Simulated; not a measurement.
Run report: CdSb2Si, single-point calculation

CdSb2Si (4 atoms in the cell), computed with DFT, PBEsol, plane waves, PAW, spin-polarised.

The structure was built on a prototype by a generator; it need not be a known phase. The geometry comes from this level: r2SCAN. It belongs to a series of runs on one base structure; here: magnetization.initial_magnetization = 6.0. Figures and captions count atoms from 1; the log counts them from 0 in places.

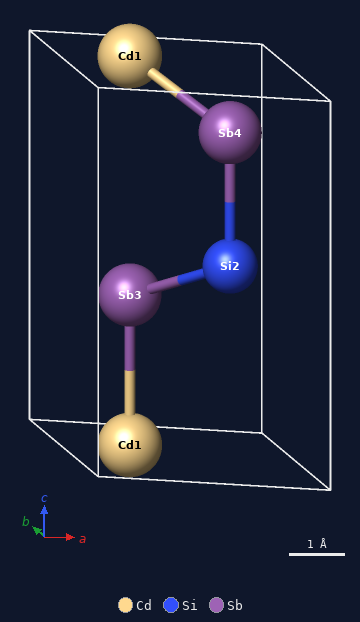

The structure as given in the input (ball-and-stick view of the cell of the calculation, seen slightly off an axis; atoms are numbered from 1 in the order of the input). An atom can appear more than once, as a periodic image. Near neighbours in the periodic cell (some may lie outside the picture): Cd has 4 Sb at 2.73 to 2.85 Å; Si has 4 Sb at 2.53 to 2.72 Å; Sb has 1 Cd at 2.85 Å and 3 Si at 2.72 Å; Sb has 3 Cd at 2.73 Å and 1 Si at 2.53 Å.

Input file:
```yaml
crystal:
  lattice:
    - [4.3921734632, 0.0, 0.0]
    - [-2.1960867316, 3.803733797, 0.0]
    - [0.0, 0.0, 7.3860915483]
  atoms:
    - { symbol: Cd, position: [0.3333333333, 0.6666666667, -0.0050097441] }
    - { symbol: Si, position: [0.6666666667, 0.3333333333, 0.5156559231] }
    - { symbol: Sb, position: [0.3333333333, 0.6666666667, 0.3805938766] }
    - { symbol: Sb, position: [0.6666666667, 0.3333333333, 0.8587599443] }
kpoints:
  mp_grid: { grid: [6, 6, 2] }
hamiltonian:
  xc: pbesol
scf:
  occupations: { method: fermi_dirac, width: 0.02 }
  n_extra_bands: 5
  max_iter: 85
output:
  forces: true
  stress: true
  eigenvalues: true
magnetization:
  spin_polarized: true
  initial_magnetization: 6.0
```

Launch command:
```bash
dft run input.yaml --threads 4 --pin off --max-ram 3686MiB --backend cpu --events-out ev --progress --plain --runs-dir out
```

What the program printed:
```
Warning: the band count 32 (scf.n_extra_bands) hosts the net moment |M| = 6.0000 μB (N_el = 54) but caps the reachable moment at 2·n_bands − N_el = 10.0000 μB, below the 36 bands that the automatic rule leaves for it — a moment growing past the seed, or the majority channel's smearing tail, pins there with fewer empty majority states than that count leaves; raise or omit scf.n_extra_bands unless the cap is intended
scf.n_extra_bands = 5 over 27 filled bands (N_el = 54.0): the run solves 32 bands
Engine: dft, aarch64-unknown-linux-gnu
Pseudopotentials: kind: paw
Pseudopotential: Cd, paw, valence charge 20, recommended cutoff 420 eV (normal), Cd.paw
Pseudopotential: Si, paw, valence charge 4, recommended cutoff 420 eV (normal), Si.paw
Pseudopotential: Sb, paw, valence charge 15, recommended cutoff 420 eV (normal), Sb.paw
Functional definition: PBEsol
  exchange = pbesol_x
  correlation = pbesol_c
Crystal: 4 atoms, lattice volume = 123.397 Å³
Basis set: ecut = 420 eV, 2419 PW (Γ), exchange–correlation on 60×60×100 points (8 copies of the dense FFT grid, shifted against one another)
Bands: 32, of which v1, the nominal top of the filled ones, is band 27 counted from 1 (26 counted from 0)
Symmetry: 6 space group operations
Space group: P3m1 (ITA 156), of the structure as read, at distance tolerance 5.0e-5 Å
Magnetic group: BNS 156.49 (UNI 1279), of the structure as read, at distance tolerance 5.0e-5 Å
k-points: 14 of 72 (time reversal used)
Non-local potential: Cd, projectors of the file, l = 0: 3, l = 1: 2, l = 2: 2, l = 3: 1
Non-local potential: Si, projectors of the file, l = 0: 2, l = 1: 2, l = 2: 2
Non-local potential: Sb, projectors of the file, l = 0: 2, l = 1: 2, l = 2: 2, l = 3: 2
PAW form: soft (Blöchl's): semilocal exchange-correlation on the pseudo side does not see the compensation charge
PAW frozen core: Cd, regenerated for the run's functional, and the local potential with it (the file was generated under x = pbe(κ = 0.804, μ = 0.2195149727645171), c = pbe(β = 0.06672455060314922))
PAW frozen core: Si, regenerated for the run's functional, and the local potential with it (the file was generated under x = pbe(κ = 0.804, μ = 0.2195149727645171), c = pbe(β = 0.06672455060314922))
PAW frozen core: Sb, regenerated for the run's functional, and the local potential with it (the file was generated under x = pbe(κ = 0.804, μ = 0.2195149727645171), c = pbe(β = 0.06672455060314922))
PAW one-centre angular grid: Cd, 590 points (default); XC on 64 Gauss nodes
PAW one-centre angular grid: Si, 110 points (default); XC on 64 Gauss nodes
PAW one-centre angular grid: Sb, 590 points (default); XC on 64 Gauss nodes
Initial density: superposition of atomic densities (chi_scale 0.1, normalization cell)
Starting moments: Σ|m| = 6 μB on 4 of 4 sites
Initial wavefunctions: pseudopotential atomic-orbital guess
Functional: x = pbesol(κ = 0.804, μ = 0.12345679012345678), c = pbesol(β = 0.046)
SCF iter   1: F=—  HF=-21611.614443 eV  |F-HF|=—  |Δ(HF+E_count)|=         —  Δρ=6.97e-2 (↑6.97e-2 ↓5.66e-2)  dr2=2.87e0  dr2_m=4.38e0  M=6.000 μB ∫|m|=6.000 μB  β_m=1.00  ethr=3.10e-3  ⟨swp⟩=7.2  Hψ=3735  notcnv=0
preconditioner: auto → Resta (q_TF=auto, 2.377 Å⁻¹)  ε∞=5.2  [insulator: Δε(μ)=0.076 eV  Ē_g=8.346 eV  σ=0.020 eV  W_gap=0.72  n_scr=34 (ndim 8)  ℏωp=17.0 eV  f_vac=0.032  D(μ)=2.09/eV (n_scr^D=10)  ε∞_Penn≈5.2]
spin=Collinear: Resta preconditioning applied to the charge; magnetization (m = ρ↑ − ρ↓) channel mixes plain (no charge-response kernel on spin).
SCF iter   2: F=—  HF=-21618.873699 eV  |F-HF|=—  |Δ(HF+E_count)|=         —  Δρ=2.82e-2 (↑2.74e-2 ↓2.82e-2)  dr2=9.09e-1  dr2_m=7.45e-1  M=0.613 μB ∫|m|=0.669 μB  β_m=0.30  ethr=3.10e-3  ⟨swp⟩=2.7  Hψ=1379  notcnv=0  defer=20
Mixer restart at iter 2: flushing history
SCF iter   3: F=—  HF=-21619.867627 eV  |F-HF|=—  |Δ(HF+E_count)|=   9.94e-1  Δρ=2.08e-2 (↑1.98e-2 ↓2.08e-2)  dr2=5.17e-1  dr2_m=3.92e-1  M=0.482 μB ∫|m|=0.531 μB  β_m=0.30  ethr=1.68e-3  ⟨swp⟩=2.2  Hψ=1112  notcnv=0  defer=14
SCF iter   4: F=—  HF=-21620.330247 eV  |F-HF|=—  |Δ(HF+E_count)|=   4.63e-1  Δρ=1.33e-2 (↑1.23e-2 ↓1.33e-2)  dr2=1.17e-1  dr2_m=1.78e-1  M=0.550 μB ∫|m|=0.578 μB  β_m=0.30  ethr=9.58e-4  ⟨swp⟩=3.4  Hψ=1505  notcnv=0  defer=20
SCF iter   5: F=—  HF=-21620.582199 eV  |F-HF|=—  |Δ(HF+E_count)|=   2.52e-1  Δρ=1.00e-2 (↑9.31e-3 ↓1.00e-2)  dr2=2.60e-2  dr2_m=1.02e-1  M=0.404 μB ∫|m|=0.433 μB  β_m=0.30  ethr=2.17e-4  ⟨swp⟩=2.1  Hψ=1175  notcnv=0  defer=17
SCF iter   6: F=—  HF=-21620.721971 eV  |F-HF|=—  |Δ(HF+E_count)|=   1.40e-1  Δρ=7.00e-3 (↑6.98e-3 ↓7.00e-3)  dr2=6.41e-3  dr2_m=5.49e-2  M=0.344 μB ∫|m|=0.367 μB  β_m=0.30  ethr=4.81e-5  ⟨swp⟩=3.0  Hψ=1485  notcnv=0  defer=17
SCF iter   7: F=—  HF=-21620.796793 eV  |F-HF|=—  |Δ(HF+E_count)|=   7.48e-2  Δρ=5.37e-3 (↑5.34e-3 ↓5.37e-3)  dr2=7.55e-3  dr2_m=3.22e-2  M=0.258 μB ∫|m|=0.286 μB  β_m=0.30  ethr=1.19e-5  ⟨swp⟩=2.0  Hψ=1219  notcnv=0  defer=17
SCF iter   8: F=—  HF=-21620.837285 eV  |F-HF|=—  |Δ(HF+E_count)|=   4.05e-2  Δρ=3.83e-3 (↑3.79e-3 ↓3.83e-3)  dr2=3.53e-4  dr2_m=1.64e-2  M=0.249 μB ∫|m|=0.270 μB  β_m=0.30  ethr=1.19e-5  ⟨swp⟩=2.7  Hψ=1303  notcnv=0  defer=17
Mixer restart at iter 8: flushing history
spin-set hold released at iteration 8 (site moments contracting): the magnetisation degrees of freedom join the quasi-Newton model from the next iteration; the mixer history was flushed
SCF iter   9: F=—  HF=-21620.858703 eV  |F-HF|=—  |Δ(HF+E_count)|=   2.14e-2  Δρ=2.86e-3 (↑2.83e-3 ↓2.86e-3)  dr2=9.41e-4  dr2_m=9.14e-3  M=0.217 μB ∫|m|=0.236 μB  β_m=0.65  ethr=6.53e-7  ⟨swp⟩=2.1  Hψ=1442  notcnv=0  defer=15
SCF iter  10: F=—  HF=-21620.885043 eV  |F-HF|=—  |Δ(HF+E_count)|=   2.63e-2  Δρ=5.50e-4 (↑4.34e-4 ↓5.50e-4)  dr2=4.34e-4  dr2_m=2.49e-4  M=0.120 μB ∫|m|=0.127 μB  β_m=0.64  ethr=6.53e-7  ⟨swp⟩=3.0  Hψ=2086  notcnv=0  defer=15
SCF iter  11: F=—  HF=-21620.885676 eV  |F-HF|=—  |Δ(HF+E_count)|=   6.33e-4  Δρ=3.34e-4 (↑2.78e-4 ↓3.34e-4)  dr2=7.38e-5  dr2_m=1.01e-4  M=0.107 μB ∫|m|=0.112 μB  β_m=0.82  ethr=6.53e-7  ⟨swp⟩=2.2  Hψ=1313  notcnv=0  defer=12
SCF iter  12: F=—  HF=-21620.886243 eV  |F-HF|=—  |Δ(HF+E_count)|=   5.67e-4  Δρ=1.05e-4 (↑1.05e-4 ↓8.61e-5)  dr2=1.20e-5  dr2_m=8.89e-6  M=0.081 μB ∫|m|=0.083 μB  β_m=0.85  ethr=1.37e-7  ⟨swp⟩=3.1  Hψ=1608  notcnv=0  defer=12
SCF iter  13: F=—  HF=-21620.886323 eV  |F-HF|=—  |Δ(HF+E_count)|=   7.98e-5  Δρ=5.56e-5 (↑5.56e-5 ↓4.48e-5)  dr2=7.58e-6  dr2_m=2.40e-6  M=0.068 μB ∫|m|=0.069 μB  β_m=0.93  ethr=2.22e-8  ⟨swp⟩=2.9  Hψ=1708  notcnv=0  defer=12
SCF iter  14: F=—  HF=-21620.886350 eV  |F-HF|=—  |Δ(HF+E_count)|=   2.78e-5  Δρ=2.74e-5 (↑2.74e-5 ↓2.58e-5)  dr2=8.49e-7  dr2_m=6.59e-7  M=0.056 μB ∫|m|=0.057 μB  β_m=0.96  ethr=1.40e-8  ⟨swp⟩=3.2  Hψ=1580  notcnv=0  defer=12
SCF iter  15: F=—  HF=-21620.886360 eV  |F-HF|=—  |Δ(HF+E_count)|=   9.23e-6  Δρ=1.60e-5 (↑1.60e-5 ↓1.52e-5)  dr2=1.09e-7  dr2_m=2.56e-7  M=0.049 μB ∫|m|=0.049 μB  β_m=0.98  ethr=1.57e-9  ⟨swp⟩=3.1  Hψ=1884  notcnv=0  defer=13
SCF iter  16: F=—  HF=-21620.886365 eV  |F-HF|=—  |Δ(HF+E_count)|=   5.50e-6  Δρ=9.12e-6 (↑7.44e-6 ↓9.12e-6)  dr2=8.15e-8  dr2_m=7.40e-8  M=0.041 μB ∫|m|=0.041 μB  β_m=0.99  ethr=1.85e-10  ⟨swp⟩=10.1  Hψ=4457  notcnv=0
SCF iter  17: F=—  HF=-21620.886367 eV  |F-HF|=—  |Δ(HF+E_count)|=   2.12e-6  Δρ=4.45e-6 (↑4.39e-6 ↓4.45e-6)  dr2=1.29e-8  dr2_m=2.11e-8  M=0.034 μB ∫|m|=0.035 μB  β_m=0.99  ethr=1.51e-10  ⟨swp⟩=8.0  Hψ=4001  notcnv=0
SCF iter  18: F=—  HF=-21620.886368 eV  |F-HF|=—  |Δ(HF+E_count)|=   1.08e-6  Δρ=2.12e-6 (↑1.90e-6 ↓2.12e-6)  dr2=2.43e-9  dr2_m=4.39e-9  M=0.028 μB ∫|m|=0.028 μB  β_m=1.00  ethr=2.40e-11  ⟨swp⟩=8.0  Hψ=3958  notcnv=0
SCF iter  19: F=—  HF=-21620.886369 eV  |F-HF|=—  |Δ(HF+E_count)|=   2.11e-7  Δρ=1.27e-6 (↑1.27e-6 ↓1.27e-6)  dr2=1.33e-10  dr2_m=1.80e-9  M=0.025 μB ∫|m|=0.025 μB  β_m=1.00  ethr=4.49e-12  ⟨swp⟩=6.4  Hψ=3576  notcnv=0
SCF iter  20: F=—  HF=-21620.886369 eV  |F-HF|=—  |Δ(HF+E_count)|=   1.33e-7  Δρ=7.12e-7 (↑7.10e-7 ↓7.12e-7)  dr2=9.62e-11  dr2_m=5.60e-10  M=0.022 μB ∫|m|=0.022 μB  β_m=1.00  ethr=1.00e-12  ⟨swp⟩=6.3  Hψ=3612  notcnv=0
SCF iter  21: F=-21620.886369 eV  HF=-21620.886369 eV  |F-HF|=1.24e-10  |Δ(HF+E_count)|=   7.95e-8  Δρ=1.85e-7 (↑1.85e-7 ↓1.83e-7)  dr2=6.18e-11  dr2_m=2.90e-11  M=0.018 μB ∫|m|=0.019 μB  ethr=1.00e-12  ⟨swp⟩=7.0  Hψ=3688  notcnv=0
SCF 1 converged in 21 iterations: F = -21620.886369 eV  dr2 = 6.18e-11
  greatest PAW one-centre occupation: 1.000 electrons in one spin orbital (limit 2), on the Cd atom at site 0 (counted from 0), in its partial waves of l = 0
```

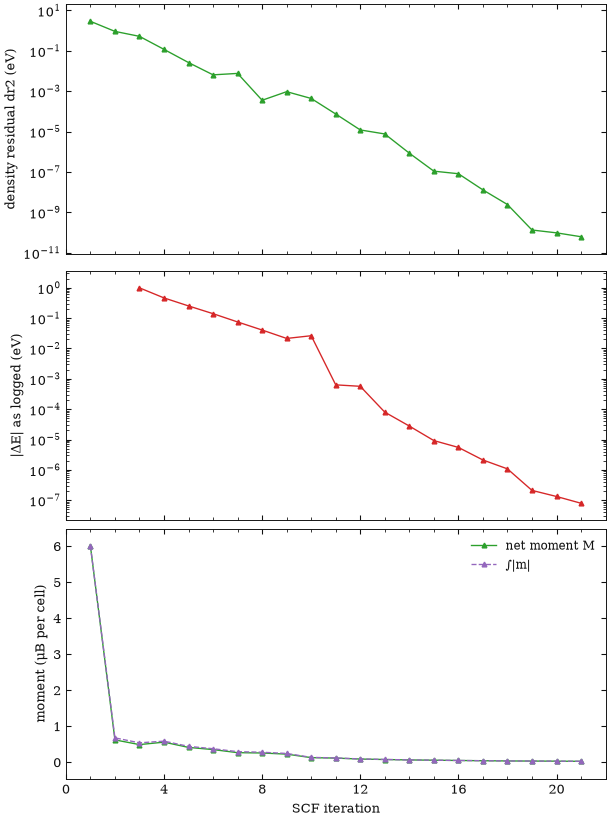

Convergence of the self-consistent field: density residual dr2, size of the energy change and magnetic moment against the SCF iteration. The residual comes down, with one marked jump up, by a factor of about 2.5, at step 9. The net moment goes from 6.0 to 0.0 μB per cell, and ∫|m| falls to zero.

```
SCF converged after 21 iterations
Magnetization: 0.0184 μB (27.0092 up, 26.9908 down)
Absolute magnetization: 0.0186 μB (∫|ρ↑−ρ↓|, with the PAW one-centre terms)
Spin contamination: 0.0000 ħ² per cell (⟨S²⟩ above its minimum at these occupations)
Per-site moments (μB) at R_I (Å): [(0.00016678360027259963, 1.1253657421693843), (0.003743320347785812, 1.0453565558588889), (0.0024899892028156546, 1.1240578106561738), (9.810527507661625e-5, 1.0453565558588889)]
Free energy (F): -21620.886369 eV
Harris-Foulkes:  -21620.886369 eV  (|F-HF|=1.24e-10)
Internal energy: -21620.882743 eV  (E = F + TS)
E sigma→0 (E₀):  -21620.884556 eV
Entropy (-TS):   -0.003626 eV (-0.906 meV/atom)
Fermi energy:    7.599135 eV
--- Per-component energies (eV) ---
  E_band       = -920.625080
  E_kinetic    = 957.896908
  E_local      = -8346.650098  (includes V_loc(G=0)·N_el)
  E_nonlocal   = 790.565852
  E_hartree    = 3834.280324
  E_xc         = -503.668947
  E_vxc        = -459.322681  (∫ρ·V_xc dr)
  E_paw        = -13512.477320  (= ΣΔE_a)
  E_vpaw       = -1531.675575  (= ΣTr[D̂ρ^β])
  E_aug_tail   = 0.000015  (compensation charges beyond the density's cutoff)
  E_ewald      = -4841.866711
  E_core_change = 1.037234  (= ΣΔE_core)
  E_smearing   = -0.003626  (= −TS)
  E_closure    = -0.000000  (closes the sum)
  Σ components = -21620.886369   (vs F -21620.886369, Δ=0.00e0)
--- Forces (eV/Å), atoms counted from 1 ---
  atom   1  Cd    -0.00000000     0.00000000     0.05259727
  atom   2  Si    -0.00000000     0.00000000    -0.13541863
  atom   3  Sb     0.00000000    -0.00000000    -0.05802497
  atom   4  Sb     0.00000000    -0.00000000     0.14084822
  max |Σ_I F_I| component: 1.89e-6 eV/Å
--- Stress (GPa, compression-positive) ---
       -0.952649      -0.000000       0.000000
       -0.000000      -0.952649      -0.000000
        0.000000      -0.000000      -1.167976
  P = ⅓ Tr σ = -1.0244 GPa (-10.244 kbar)
--- Band table (eV; the first three rows and the last of 28) ---
  k-point 0 ↑: bands = ["-94.9875", "-56.0743", "-56.0694", "-56.0694", "-21.7203", "-21.7203", "-21.6520", "-21.6520", "-21.6417", "-20.9350", "-20.8959", "-20.8959", "-20.8360", "-20.8360", "-4.0510", "-2.4348", "-1.1907", "-1.1907", "-0.9633", "-0.9633", "-0.8236", "1.0965", "5.5892", "5.5892", "6.2261", "6.9173", "8.1390", "8.1390", "8.9559", "9.3272", "9.3272", "10.7581"]
  k-point 1 ↑: bands = ["-94.9875", "-56.0743", "-56.0694", "-56.0694", "-21.7203", "-21.7203", "-21.6521", "-21.6521", "-21.6416", "-20.9350", "-20.8960", "-20.8960", "-20.8360", "-20.8360", "-3.9335", "-2.6197", "-1.1910", "-1.1910", "-1.1910", "-0.9640", "-0.9640", "2.6540", "4.0325", "5.6686", "5.6686", "6.9243", "7.8047", "7.8047", "9.6351", "9.6351", "10.2471", "11.6552"]
  k-point 2 ↑: bands = ["-94.9875", "-56.0743", "-56.0695", "-56.0694", "-21.7203", "-21.7192", "-21.6524", "-21.6521", "-21.6411", "-20.9346", "-20.8963", "-20.8959", "-20.8360", "-20.8352", "-3.8353", "-2.3792", "-1.1661", "-1.1550", "-0.9866", "-0.9621", "-0.7090", "1.0738", "4.0209", "5.2082", "6.1755", "6.7622", "7.7463", "7.8597", "9.2162", "9.7326", "9.7762", "11.4803"]
  k-point 13 ↓: bands = ["-94.9874", "-56.0742", "-56.0695", "-56.0695", "-21.7181", "-21.7166", "-21.6523", "-21.6521", "-21.6381", "-20.9332", "-20.8969", "-20.8961", "-20.8346", "-20.8339", "-2.5794", "-2.2028", "-1.1281", "-1.0633", "-0.9767", "-0.9102", "-0.7533", "0.5337", "2.8502", "3.2792", "5.0014", "5.0489", "6.2530", "8.6486", "9.1478", "10.5220", "11.5650", "11.6297"]
```

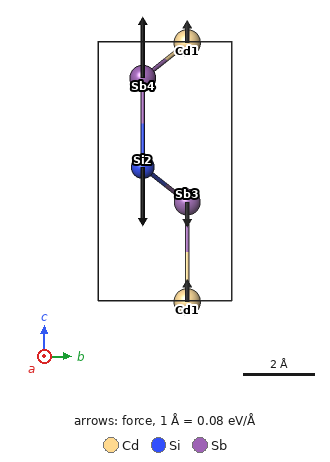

Forces on the atoms as black arrows (ball-and-stick view of the cell of the calculation, along the a axis; atoms are numbered from 1 in the order of the input). The largest act on Sb4 (0.14 eV/Å); Si2 (0.14 eV/Å); Sb3 (0.06 eV/Å); Cd1 (0.05 eV/Å). The geometry is not a stationary point of this energy.

Summary:

- outcome: converged
- space group (tolerance 0.01 Å): P3m1 (156)
- electrons treated: 54
- free energy: −21620.8864 eV
- Fermi energy: 7.599 eV
- net moment of the cell: 0.02 μB
- integrated absolute moment: 0.02 μB
- pressure: −1.02 GPa
- largest force (length of the vector): 0.141 eV/Å
- hardware: 4 threads of Arm Neoverse N1, 112 GiB of memory available, shared host
- wall time: 12 s (CPU time 46 s)
- peak memory: 0.44 GiB

Notes:

Settings chosen away from the usual ones: magnetization.initial_magnetization = 6.0.
